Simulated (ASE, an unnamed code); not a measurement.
## How settings change the result for C(100)/TiO2(101) interface (120 atoms)

One fixed geometry of C(100)/TiO2(101) interface (120 atoms) is solved on a ladder of settings. A setting counts as converged where the r.m.s. difference of forces stays under 1 % of the r.m.s. force.

Calculated with the unnamed code; Kohn-Sham DFT, PBE, PAW (set soft_2), plane waves.

## (1) The starting structure

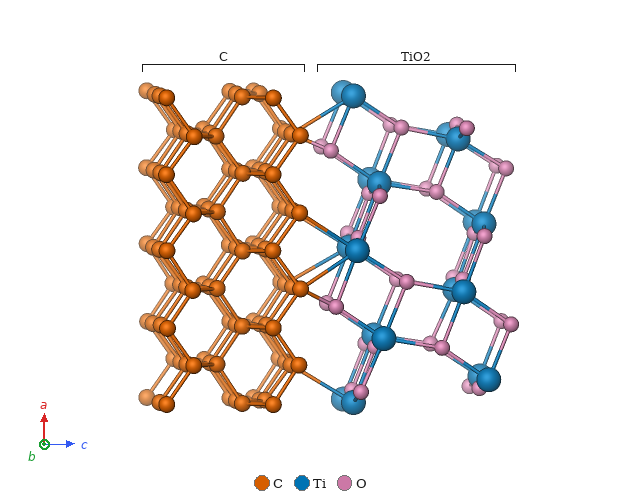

The cell as given, from the side, with the c axis across the page (carbon orange, titanium blue, oxygen pink). Some periodic images of atoms are drawn too.

The cell holds 120 atoms: 72 C, 16 Ti and 32 O. Its edges and angles: a = 10.239 Å, b = 7.570 Å, c = 23.581 Å, α = 90.0°, β = 90.0°, γ = 90.0°. It derives from C and TiO2. Diamond-structure C(100), 3 repeat layers, 12 surface cells, strained +1.49 and +0.04 %; anatase TiO2(101), 2 layers, 2 cells, +0.00 and +0.00 %; outer planes 1.29 Å apart, 12 Å of vacuum above; not relaxed, displaced by a Gaussian of 0.02 Å. Regions: C, 72 atoms (72 C); TiO2, 48 atoms (16 Ti and 32 O). Vacuum lies along c.

Limits known from the start: The host structure and its lattice constant were typed by rule, without a check against the phase diagram. The main run has no spin polarisation, so moments on Ti can't form in it, and no Hubbard term.

## (2) Plane-wave single point

This run is the reference for what follows, at a cutoff of 420 eV.

Contents of input.yaml:

```yaml
crystal:
  lattice:
    - [10.2393, 0.0, 0.0]
    - [0.0, 7.57, 0.0]
    - [0.0, 0.0, 23.58071]
  atoms:
    - { symbol: C, position: [0.74716, 0.669, 0.25503] }
    - { symbol: C, position: [0.62618, 0.33047, 0.29072] }
    - { symbol: C, position: [0.6247, 0.50235, 0.32765] }
    - { symbol: C, position: [0.74999, 0.50158, 0.36699] }
    - { symbol: C, position: [0.74831, 0.33484, 0.40488] }
    - { symbol: C, position: [0.62311, 0.66644, 0.44259] }
    - { symbol: C, position: [0.74804, 0.3354, 0.255] }
    - { symbol: C, position: [0.62051, 0.99873, 0.2922] }
    - { symbol: C, position: [0.62637, 0.16823, 0.33087] }
    - { symbol: C, position: [0.74745, 0.16362, 0.36719] }
    - { symbol: C, position: [0.748, 0.00427, 0.40513] }
    - { symbol: C, position: [0.62534, 0.33969, 0.44183] }
    - { symbol: C, position: [0.74871, 0.99991, 0.25382] }
    - { symbol: C, position: [0.62541, 0.6644, 0.29134] }
    - { symbol: C, position: [0.62371, 0.83754, 0.33071] }
    - { symbol: C, position: [0.74846, 0.82986, 0.367] }
    - { symbol: C, position: [0.75058, 0.66913, 0.40438] }
    - { symbol: C, position: [0.6227, 0.99929, 0.44306] }
    - { symbol: C, position: [0.49768, 0.66934, 0.25337] }
    - { symbol: C, position: [0.37477, 0.33511, 0.2926] }
    - { symbol: C, position: [0.37134, 0.49863, 0.32932] }
    - { symbol: C, position: [0.49938, 0.50504, 0.36733] }
    - { symbol: C, position: [0.49967, 0.33465, 0.40364] }
    - { symbol: C, position: [0.37434, 0.66618, 0.44238] }
    - { symbol: C, position: [0.49668, 0.33381, 0.25419] }
    - { symbol: C, position: [0.37064, 0.99689, 0.29119] }
    - { symbol: C, position: [0.37266, 0.165, 0.32985] }
    - { symbol: C, position: [0.5002, 0.16353, 0.36655] }
    - { symbol: C, position: [0.49972, 0.99792, 0.405] }
    - { symbol: C, position: [0.37662, 0.33037, 0.44153] }
    - { symbol: C, position: [0.50089, 0.00163, 0.25453] }
    - { symbol: C, position: [0.37379, 0.66754, 0.29173] }
    - { symbol: C, position: [0.37343, 0.83777, 0.33049] }
    - { symbol: C, position: [0.49501, 0.83281, 0.36674] }
    - { symbol: C, position: [0.49813, 0.66937, 0.40396] }
    - { symbol: C, position: [0.37491, 0.9992, 0.44439] }
    - { symbol: C, position: [0.25062, 0.66506, 0.25564] }
    - { symbol: C, position: [0.12289, 0.33078, 0.2929] }
    - { symbol: C, position: [0.12322, 0.50157, 0.33026] }
    - { symbol: C, position: [0.24863, 0.5067, 0.36656] }
    - { symbol: C, position: [0.24624, 0.33071, 0.40521] }
    - { symbol: C, position: [0.11959, 0.66282, 0.44023] }
    - { symbol: C, position: [0.24808, 0.32902, 0.25362] }
    - { symbol: C, position: [0.12578, 0.99856, 0.29256] }
    - { symbol: C, position: [0.12683, 0.16497, 0.33112] }
    - { symbol: C, position: [0.25061, 0.16737, 0.36728] }
    - { symbol: C, position: [0.24767, 0.99762, 0.40568] }
    - { symbol: C, position: [0.12201, 0.33021, 0.44186] }
    - { symbol: C, position: [0.24738, 0.00314, 0.25517] }
    - { symbol: C, position: [0.12311, 0.66991, 0.2919] }
    - { symbol: C, position: [0.12608, 0.83299, 0.33026] }
    - { symbol: C, position: [0.24978, 0.83285, 0.36627] }
    - { symbol: C, position: [0.24966, 0.66542, 0.40517] }
    - { symbol: C, position: [0.12636, 0.00141, 0.44188] }
    - { symbol: C, position: [0.99844, 0.66905, 0.25392] }
    - { symbol: C, position: [0.87567, 0.33284, 0.29282] }
    - { symbol: C, position: [0.8724, 0.49509, 0.33008] }
    - { symbol: C, position: [0.0003, 0.50089, 0.36705] }
    - { symbol: C, position: [0.99732, 0.33466, 0.40478] }
    - { symbol: C, position: [0.87268, 0.66012, 0.44138] }
    - { symbol: C, position: [0.99535, 0.32766, 0.25665] }
    - { symbol: C, position: [0.87207, 0.99965, 0.29333] }
    - { symbol: C, position: [0.87823, 0.16686, 0.32961] }
    - { symbol: C, position: [0.00077, 0.16136, 0.36764] }
    - { symbol: C, position: [0.99795, 0.00046, 0.40566] }
    - { symbol: C, position: [0.87294, 0.34103, 0.44127] }
    - { symbol: C, position: [0.99941, 0.00063, 0.25413] }
    - { symbol: C, position: [0.87484, 0.66658, 0.29248] }
    - { symbol: C, position: [0.86987, 0.82957, 0.32904] }
    - { symbol: C, position: [0.9981, 0.83768, 0.36618] }
    - { symbol: C, position: [0.00484, 0.66463, 0.40351] }
    - { symbol: C, position: [0.87537, 0.0006, 0.44405] }
    - { symbol: Ti, position: [0.49788, 0.93786, 0.52678] }
    - { symbol: Ti, position: [0.99686, 0.69002, 0.52823] }
    - { symbol: Ti, position: [0.71133, 0.6827, 0.56506] }
    - { symbol: Ti, position: [0.21068, 0.93371, 0.56467] }
    - { symbol: O, position: [0.67584, 0.93964, 0.55879] }
    - { symbol: O, position: [0.17843, 0.68354, 0.55911] }
    [... 36 atom lines left out ...]
    - { symbol: O, position: [0.75628, 0.18454, 0.74588] }
    - { symbol: O, position: [0.25543, 0.44073, 0.7454] }
    - { symbol: O, position: [0.8965, 0.44094, 0.68232] }
    - { symbol: O, position: [0.39236, 0.18944, 0.68443] }
    - { symbol: O, position: [0.6822, 0.19001, 0.64608] }
    - { symbol: O, position: [0.18262, 0.4395, 0.64465] }
kpoints:
  mp_grid: { grid: [1, 2, 1] }
hamiltonian:
  xc: pbe
scf:
  occupations: { method: fermi_dirac, width: 0.05 }
output:
  forces: true
  populations: intrinsic
  dos:
    method: { smearing: { sigma: 0.08 } }
    de: 0.1
    projected:
      site_lists:
        C: [0, 1, 2, 3, 4, 5, 6, 7, 8, 9, 10, 11, 12, 13, 14, 15, 16, 17, 18, 19, 20, 21, 22, 23, 24, 25, 26, 27, 28, 29, 30, 31, 32, 33, 34, 35, 36, 37, 38, 39, 40, 41, 42, 43, 44, 45, 46, 47, 48, 49, 50, 51, 52, 53, 54, 55, 56, 57, 58, 59, 60, 61, 62, 63, 64, 65, 66, 67, 68, 69, 70, 71]
        O: [O]
        Ti: [Ti]
        TiO2: [72, 73, 74, 75, 76, 77, 78, 79, 80, 81, 82, 83, 84, 85, 86, 87, 88, 89, 90, 91, 92, 93, 94, 95, 96, 97, 98, 99, 100, 101, 102, 103, 104, 105, 106, 107, 108, 109, 110, 111, 112, 113, 114, 115, 116, 117, 118, 119]
  eigenvalues: true
  write_density: true
  write_potential: true
  volumetric_format: npy
  elf: true
```

Started as:

```
$ dft run input.yaml --threads 4 --pin off --max-ram 8192MiB --backend cpu --events-out ev --progress --plain --runs-dir out
```

Numbers of over 12 decimals in the logs are rounded to 6 here.

The program printed:

```text
Engine: dft, x86_64-unknown-linux-gnu
Pseudopotentials: kind: paw
Pseudopotential: C, paw, valence charge 4, recommended cutoff 420 eV (normal), C.paw
Pseudopotential: Ti, paw, valence charge 12, recommended cutoff 420 eV (normal), Ti.paw
Pseudopotential: O, paw, valence charge 6, recommended cutoff 420 eV (normal), O.paw
[... 5 lines on functional and potentials left out ...]
Crystal: 120 atoms, lattice volume = 1827.776 Å³
Basis set: ecut = 420 eV, 35757 PW (Γ), exchange–correlation on 144×108×320 points (8 copies of the dense FFT grid, shifted against one another)
Bands: 456, of which v1, the nominal top of the filled ones, is band 336 counted from 1 (335 counted from 0)
Symmetry: 1 space group operations
Space group: P1 (ITA 1), of the structure as read, at distance tolerance 1.2e-4 Å
k-points: 2
[... 7 lines on functional and potentials left out ...]
Initial density: superposition of atomic densities (neutral atoms: chi_scale 0, normalization atom), corrected by the library's trained network
Initial wavefunctions: pseudopotential atomic-orbital guess
Functional: x = pbe(κ = 0.804, μ = 0.219515), c = pbe(β = 0.066725)
SCF iter   1: F=—  HF=-76186.697899 eV  |F-HF|=—  |Δ(HF+E_count)|=         —  Δρ=1.77e-2  dr2=4.97e1  ethr=1.77e-3  ⟨swp⟩=7.0  Hψ=3924  notcnv=0  defer=169
preconditioner: auto → LDOS  [metal: Δε(μ)=0.040 eV  Ē_g=11.316 eV  σ=0.050 eV  W_gap=0.20  n_scr=382 (ndim 8)  ℏωp=20.3 eV  f_vac=0.417  D(μ)=26.52/eV (n_scr^D=126)  β→1.0]
SCF iter   2: F=—  HF=-76186.163217 eV  |F-HF|=—  |Δ(HF+E_count)|=   5.35e-1  Δρ=2.28e-2  dr2=2.68e1  ethr=1.77e-3  ⟨swp⟩=3.0  Hψ=1230  notcnv=0  defer=192
SCF iter   3: F=—  HF=-76184.659146 eV  |F-HF|=—  |Δ(HF+E_count)|=    1.50e0  Δρ=6.90e-3  dr2=1.23e0  ethr=1.77e-3  ⟨swp⟩=3.0  Hψ=1169  notcnv=0  defer=153
SCF iter   4: F=—  HF=-76184.717715 eV  |F-HF|=—  |Δ(HF+E_count)|=   5.86e-2  Δρ=7.33e-3  dr2=1.32e0  ethr=1.83e-4  ⟨swp⟩=4.0  Hψ=2705  notcnv=0  defer=157
SCF iter   5: F=—  HF=-76184.570629 eV  |F-HF|=—  |Δ(HF+E_count)|=   1.47e-1  Δρ=4.04e-3  dr2=4.17e-1  ethr=1.83e-4  ⟨swp⟩=4.5  Hψ=1946  notcnv=0  defer=153
SCF iter   6: F=—  HF=-76184.526701 eV  |F-HF|=—  |Δ(HF+E_count)|=   4.39e-2  Δρ=2.09e-3  dr2=1.13e-1  ethr=6.21e-5  ⟨swp⟩=2.5  Hψ=1459  notcnv=0  defer=153
SCF iter   7: F=—  HF=-76184.517633 eV  |F-HF|=—  |Δ(HF+E_count)|=   9.07e-3  Δρ=1.19e-3  dr2=3.85e-2  ethr=1.68e-5  ⟨swp⟩=2.0  Hψ=1325  notcnv=0  defer=153
SCF iter   8: F=—  HF=-76184.515844 eV  |F-HF|=—  |Δ(HF+E_count)|=   1.79e-3  Δρ=7.67e-4  dr2=1.63e-2  ethr=5.73e-6  ⟨swp⟩=2.0  Hψ=1348  notcnv=0  defer=153
SCF iter   9: F=—  HF=-76184.514791 eV  |F-HF|=—  |Δ(HF+E_count)|=   1.05e-3  Δρ=4.89e-4  dr2=6.45e-3  ethr=2.43e-6  ⟨swp⟩=2.5  Hψ=1200  notcnv=0  defer=153
SCF iter  10: F=—  HF=-76184.514556 eV  |F-HF|=—  |Δ(HF+E_count)|=   2.36e-4  Δρ=2.76e-4  dr2=2.03e-3  ethr=9.59e-7  ⟨swp⟩=2.5  Hψ=1228  notcnv=0  defer=153
[...]
SCF iter  12: F=—  HF=-76184.514674 eV  |F-HF|=—  |Δ(HF+E_count)|=   7.64e-5  Δρ=8.94e-5  dr2=1.82e-4  ethr=7.79e-8  ⟨swp⟩=3.0  Hψ=1269  notcnv=0  defer=153
SCF iter  13: F=—  HF=-76184.514724 eV  |F-HF|=—  |Δ(HF+E_count)|=   5.03e-5  Δρ=5.48e-5  dr2=6.59e-5  ethr=2.71e-8  ⟨swp⟩=2.5  Hψ=1178  notcnv=0  defer=153
SCF iter  14: F=—  HF=-76184.515863 eV  |F-HF|=—  |Δ(HF+E_count)|=   1.14e-3  Δρ=2.93e-5  dr2=2.17e-5  ethr=9.80e-9  ⟨swp⟩=2.5  Hψ=1483  notcnv=0  defer=153
SCF iter  15: F=—  HF=-76184.515867 eV  |F-HF|=—  |Δ(HF+E_count)|=   3.62e-6  Δρ=1.80e-5  dr2=8.71e-6  ethr=3.23e-9  ⟨swp⟩=2.0  Hψ=1249  notcnv=0  defer=153
SCF iter  16: F=—  HF=-76184.515869 eV  |F-HF|=—  |Δ(HF+E_count)|=   2.05e-6  Δρ=1.20e-5  dr2=3.71e-6  ethr=1.30e-9  ⟨swp⟩=2.0  Hψ=1223  notcnv=0  defer=153
SCF iter  17: F=—  HF=-76184.515870 eV  |F-HF|=—  |Δ(HF+E_count)|=   1.05e-6  Δρ=9.41e-6  dr2=2.23e-6  ethr=5.52e-10  ⟨swp⟩=3.0  Hψ=1224  notcnv=0  defer=153
SCF iter  18: F=—  HF=-76184.515871 eV  |F-HF|=—  |Δ(HF+E_count)|=   4.52e-7  Δρ=5.67e-6  dr2=7.87e-7  ethr=3.32e-10  ⟨swp⟩=2.5  Hψ=1175  notcnv=0  defer=153
SCF iter  19: F=—  HF=-76184.515871 eV  |F-HF|=—  |Δ(HF+E_count)|=   3.52e-7  Δρ=3.37e-6  dr2=2.89e-7  ethr=1.17e-10  ⟨swp⟩=2.0  Hψ=1232  notcnv=0  defer=153
SCF iter  20: F=—  HF=-76184.515871 eV  |F-HF|=—  |Δ(HF+E_count)|=   1.75e-7  Δρ=2.35e-6  dr2=1.48e-7  ethr=4.29e-11  ⟨swp⟩=2.0  Hψ=1202  notcnv=0  defer=153
SCF iter  21: F=-76184.515871 eV  HF=-76184.515871 eV  |F-HF|=3.49e-10  |Δ(HF+E_count)|=   6.53e-8  Δρ=1.85e-6  dr2=9.10e-8  ethr=1.49e-11  ⟨swp⟩=27.0  Hψ=8380  notcnv=0
SCF 1 converged in 21 iterations: F = -76184.515871 eV  dr2 = 9.10e-8
  greatest PAW one-centre occupation: 0.999 electrons in one spin orbital (limit 2), on the Ti atom at site 85 (counted from 0), in its partial waves of l = 0
WARN: The output density's exchange-correlation potential varies sharply where the density is thin. Do not read a vacuum level from v_tot or v_xc, or from such a field of the output density. On a cell that repeats whose density bears no net charge and no dipole along the vacuum's axis use v_es (v_loc + v_h of the components); [...]
SCF converged after 21 iterations
Free energy (F): -76184.515871 eV
Harris-Foulkes:  -76184.515871 eV  (|F-HF|=3.49e-10)
Internal energy: -76184.360612 eV  (E = F + TS)
E sigma→0 (E₀):  -76184.438242 eV
Entropy (-TS):   -0.155259 eV (-1.294 meV/atom)
Fermi energy:    2.846701 eV
--- Per-component energies (eV) ---
  E_band       = -7674.156260
  E_kinetic    = 16329.919187
  E_local      = -481117.679339  (includes V_loc(G=0)·N_el)
  E_nonlocal   = 3510.551697
  E_hartree    = 233540.590613
  E_xc         = -7354.826268
  E_vxc        = -9219.207703  (∫ρ·V_xc dr)
  E_paw        = -28897.139285  (= ΣΔE_a)
  E_vpaw       = -4259.020840  (= ΣTr[D̂ρ^β])
  E_aug_tail   = 0.080863  (compensation charges beyond the density's cutoff)
  E_ewald      = 187804.141918
  E_smearing   = -0.155259  (= −TS)
  E_closure    = -0.000000  (closes the sum)
  Σ components = -76184.515871   (vs F -76184.515871, Δ=0.00e0)
--- Forces (eV/Å), atoms counted from 1 ---
  atom   1  C      0.80482134    -0.05172523     1.81414777
  atom   2  C     -0.95645770     0.62392223    -1.43436811
  atom   3  C     -0.11341300    -0.77853228     1.55128987
  atom   4  C     -0.50067145    -0.45802304    -0.76636570
  atom   5  C     -0.25148307     0.09023707     1.76973650
  atom   6  C      0.16893334    -0.02155393    -3.45348002
  atom   7  C      0.58654200    -0.25301775     1.59717654
  atom   8  C      1.29291180     0.54975029    -2.08299878
  atom   9  C     -0.92264371    -0.69578585    -1.22455026
  atom  10  C      1.07829290     1.36928665    -0.18139837
  atom  11  C      0.27394388    -1.05310302     3.03250260
  atom  12  C     -1.23852710     0.61133810    -1.33964731
  atom  13  C     -0.21136136    -0.02729434     2.54933841
  atom  14  C     -0.82268185     1.29529624    -2.30098345
[...]
atom 119  O     -1.43107103     0.12564048     0.08258125
  atom 120  O     -1.28289036    -0.12245612     1.09989453
  max |Σ_I F_I| component: 7.05e-5 eV/Å
--- Band table (eV) ---
  k-point 0: bands = ["-55.7509", "-55.6920", "-55.6884", "-55.6576", [... 440 levels ...], "8.6580", "8.8129", "8.9480", "9.0447", "9.2288", "9.2767", "9.3229", "9.3363", "9.4369", "9.5123", "9.5991", "9.6361"]
  k-point 1: bands = ["-55.7509", "-55.6920", "-55.6884", "-55.6576", [... 440 levels ...], "8.9548", "9.0708", "9.1580", "9.3128", "9.6857", "9.7270", "9.7784", "9.8265", "9.8394", "9.9212", "9.9333", "9.9730"]
--- intrinsic populations: 120 sites ---
  site symbol       q [e]
     0      C      4.0270
     1      C      3.9938
     2      C      3.9812
[...]
119      O      6.6208
  spilling = 0.000000 (of n_electrons = 672.000000)
```

The job ended after 55 s (4 threads of Intel Xeon 6975P-C (Granite Rapids), shared host; peak memory 5.1 GiB; 3.5 min of CPU time).

The program notes that it cut back its work space to fit the memory limit and the exchange-correlation potential is rough where the density is thin.

Read from the output:

- free energy: -76184.5159 eV
- free energy per atom: -634.8710 eV/atom
- SCF cycles: 21
- r.m.s. force component: 1.313 eV/Å
- longest force: 5.142 eV/Å
- Fermi energy: 2.847 eV
- levels partly filled by over 2 per cent: 6

The r.m.s. force component of 1.3 eV/Å sets the scale for the differences below.

## (3) K-mesh 2×3×1

Large cells are often run on few k-points; this run checks whether the reference had enough.

input.yaml, as its differences from that of step 2:

```diff
@@ -8,3 +8,3 @@
 kpoints:
-  mp_grid: { grid: [1, 2, 1] }
+  mp_grid: { grid: [2, 3, 1] }
 hamiltonian:
@@ -26,5 +26 @@
   eigenvalues: true
-  write_density: true
-  write_potential: true
-  volumetric_format: npy
-  elf: true
```

The program printed:

```text
[...]
Crystal: 120 atoms, lattice volume = 1827.776 Å³
Basis set: ecut = 420 eV, 35757 PW (Γ), exchange–correlation on 144×108×320 points (8 copies of the dense FFT grid, shifted against one another)
Bands: 456, of which v1, the nominal top of the filled ones, is band 336 counted from 1 (335 counted from 0)
Symmetry: 1 space group operations
[...]
k-points: 4 of 6 (time reversal used)
[...]
SCF iter   1: F=—  HF=-76187.842327 eV  |F-HF|=—  |Δ(HF+E_count)|=         —  Δρ=1.81e-2  dr2=5.53e1  ethr=1.77e-3  ⟨swp⟩=7.0  Hψ=7769  notcnv=0  defer=328
[...]
SCF iter  22: F=—  HF=-76185.295755 eV  |F-HF|=—  |Δ(HF+E_count)|=   5.95e-7  Δρ=2.58e-6  dr2=1.58e-7  ethr=6.57e-11  ⟨swp⟩=2.2  Hψ=2445  notcnv=0  defer=319
SCF iter  23: F=-76185.295755 eV  HF=-76185.295755 eV  |F-HF|=1.13e-8  |Δ(HF+E_count)|=   1.56e-7  Δρ=1.70e-6  dr2=6.38e-8  ethr=1.49e-11  ⟨swp⟩=20.8  Hψ=10359  notcnv=0
SCF 1 converged in 23 iterations: F = -76185.295755 eV  dr2 = 6.38e-8
[...]
SCF converged after 23 iterations
Free energy (F): -76185.295755 eV
[...]
Internal energy: -76185.111604 eV  (E = F + TS)
E sigma→0 (E₀):  -76185.203680 eV
Entropy (-TS):   -0.184151 eV (-1.535 meV/atom)
Fermi energy:    2.878121 eV
[...]
Σ components = -76185.295755   (vs F -76185.295755, Δ=0.00e0)
--- Forces (eV/Å), atoms counted from 1 ---
  atom   1  C      0.79455863    -0.05858510     1.75955246
  atom   2  C     -0.94958307     0.67195850    -1.41689941
  atom   3  C     -0.09594488    -0.82910031     1.55158935
  atom   4  C     -0.51928145    -0.44700044    -0.72211092
[...]
atom 120  O     -1.27589950    -0.12196006     1.06636918
  max |Σ_I F_I| component: 1.38e-4 eV/Å
--- Band table (eV) ---
[...]
--- intrinsic populations: 120 sites ---
  site symbol       q [e]
     0      C      4.0277
     1      C      3.9929
     2      C      3.9807
[...]
119      O      6.6217
  spilling = -0.000000 (of n_electrons = 672.000000)
```

Elapsed: 2.6 min, on 4 threads; peak memory 5.8 GiB; 9.8 min of CPU time.

Forces differ from the reference by 34 meV/Å r.m.s., 2.6 % of their size, over a tolerance of 1 %; the energy by -6.5 meV/atom. It took 2.6 min and 23 cycles; the reference's time can't be set against it, since the two runs asked for unlike analyses. This is the tighter run, so the reference isn't converged in this setting (nor is this run shown to be).

(Part 1 of 4 ends here.)

[Logs are printed without paths, hosts, clocks, repeated set-up lines and the standing remarks that a program may print on its own settings, such as how far it seeks lower states.]

[Hosts, paths, dates, database ids (printed as entryN), source tags and the programs' standing remarks are cut or masked in the printed files.]
